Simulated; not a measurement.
# CNaOSi (SMILES [O][C]1=[Si+][Na-]1) (doublet): what the fields show

```
atom    x (Å)    y (Å)    z (Å)
   C  -0.2081  -1.6759  -1.3465
  Na  -1.6141  -0.6328  -3.6633
   O  -0.8399  -2.2313  -0.5272
  Si   0.9059  -0.8612  -2.4922
```

Geometry: PBE0-D3(BJ)/def2-SVP.

These are results of isolated molecule in a Gaussian basis; Kohn-Sham density functional theory, functional PBE0, not measurements.

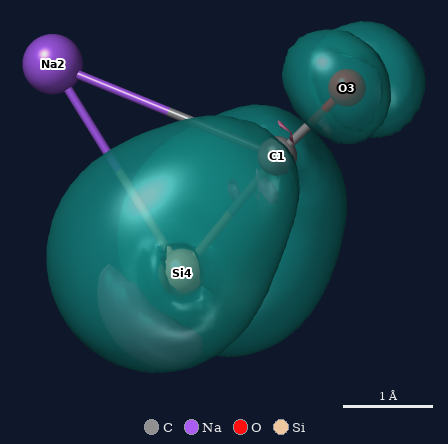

Figure 1. Isosurfaces of the spin density (α minus β) at +0.015 (teal) and −0.015 e/Å³ (pink), seen at a tilt.

Q: Describe the spin distribution.

A: The unpaired spin (1 electron) lies mostly on Si4 (about 0.6), C1 (about 0.2) and O3 (about 0.2), in electrons by Hirshfeld's partition.

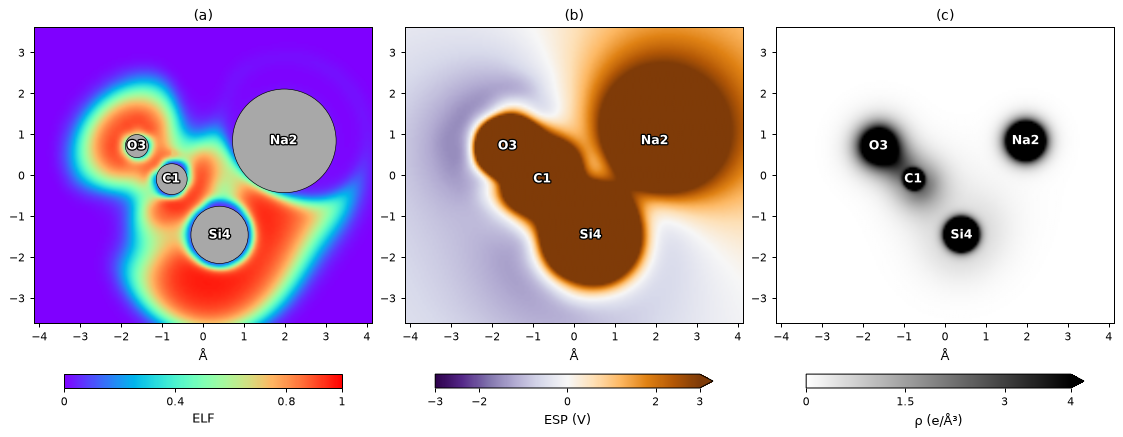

Figure 2. (a) electron localisation function; (b) molecular electrostatic potential; (c) total electron density on the molecular plane. Grey discs cover the atomic cores in the ELF map.

Q: Interpret the plot.

A: The section cuts through C, Na, O and Si sites. C–O (1.17 Å): the density is about 3.7 e/Å³ at the midpoint; the ELF peaks at about 0.85 between the atoms: a multiple bond. C–Si (1.79 Å): ρ is about 0.91 e/Å³ halfway; the ELF peaks at about 0.90 between the atoms: localised, covalent bonding. Na–Si (2.79 Å): ρ is about 0.19 e/Å³ halfway; the ELF peaks at about 0.85 in the valence shell of Si, 1.2 Å from its nucleus, and is about 0.75 at the midpoint. C–Na (2.90 Å): ρ is about 0.13 e/Å³ halfway; the ELF peaks at about 0.85 in the valence shell of C, 0.8 Å from its nucleus, and is about 0.50 at the midpoint. The ELF also peaks beside O3, away from the bonds: non-bonding electrons, paired or unpaired. Outside the dense part of the molecule the potential is most negative (−1.5 V) near O3.

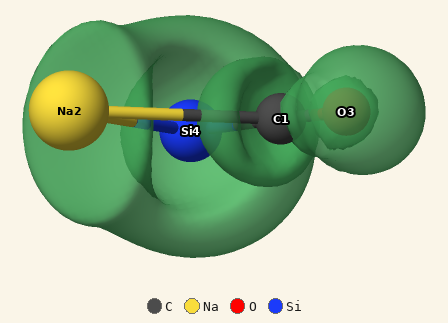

Figure 3. Isosurface of the electron localisation function at 0.75 (green), seen from one side. Only the valence region is drawn (cores and ρ < 0.01 e/Å³ removed).

Q: Identify the bonds, lone pairs and shells in this picture.

A: The ELF exceeds this value in one region between bonded C–Si atoms (shared pairs), one region on O in which the atom's valence shell and bonds are merged and one region wrapped around Si (its valence shell).

The run behind this (4 atoms in its input) took 26 s on one thread of Arm Neoverse N1. Command: `dft run input.yaml --threads 1 --pin off --max-ram 2610MiB --events-out events.jsonl --progress --plain --runs-dir runs`. The host was shared, so the time is rough. The program was a development build.
